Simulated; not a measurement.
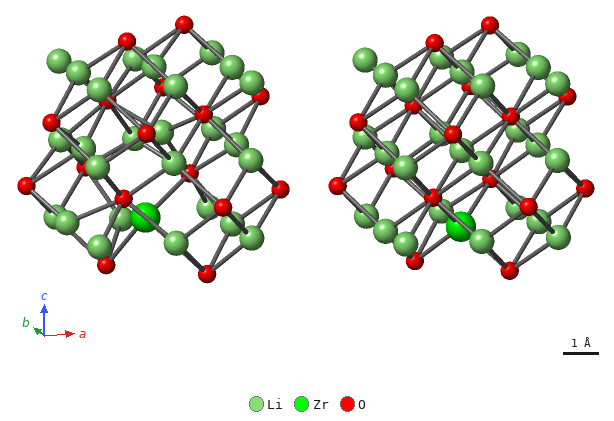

Two geometries of a defect cell of composition Li₆₃ZrO₃₂, drawn at one scale. One is the start of a relaxation, the other its converged end. Style: ball-and-stick. Shown: the atoms within 4.2 Å of the atom that moves most (axes of the cell of the calculation (origin shifted)), slightly off an axis.

All numbers below come from DFT, PBEsol, PAW, plane waves. Settings: plane-wave cutoff 420 eV; k-point mesh 1 × 1 × 1; mesh shifted by (0.25, 0.25, 0.25); collinear spin; atoms relaxed in a fixed cell; force threshold 0.03 eV/Å; at most 80 steps.

**Which geometry has the lower energy?**

The left one is the relaxed one. The atoms of the start lie slightly off their symmetric places, so part of the fall in energy undoes that. The largest move is that of a Li atom, 0.62 Å along [1 1 2]. By element the largest moves are Li 0.62 Å, Zr 0.38 Å, O 0.23 Å. The lattice vectors keep their values. Some distances before and after: Li–O 1.982 → 2.757 Å, Li–O 2.016 → 2.769 Å, O–Zr 2.003 → 2.549 Å, Li–Zr 3.260 → 2.912 Å. Bonds break, among them: Li–O (1.98 → 2.76 Å), Li–O (2.02 → 2.76 Å), Li–O (2.02 → 2.77 Å). Bond angles that change, for instance: O–Li–O 108.3° → 123.5°, O–Li–O 108.7° → 122.7°, O–Li–O 110.4° → 122.8°. The energy falls by 3.181 eV per cell of the calculation in 14 geometry steps. Largest force component: 2.3 eV/Å at the start, 0.021 eV/Å at the end.

The run behind this (96 atoms in its input, 3 SCF iterations) took 16 s of wall time on one NVIDIA GB200 GPU, with 8 threads of Arm Neoverse V2. Launch command: `dft run in.yaml --threads 8 --pin off --max-ram 118750MiB --runs-dir r --events-out ev --progress --plain --backend cuda --devices 0, --max-vram 170GiB`. The host was shared, and the program was a development build.
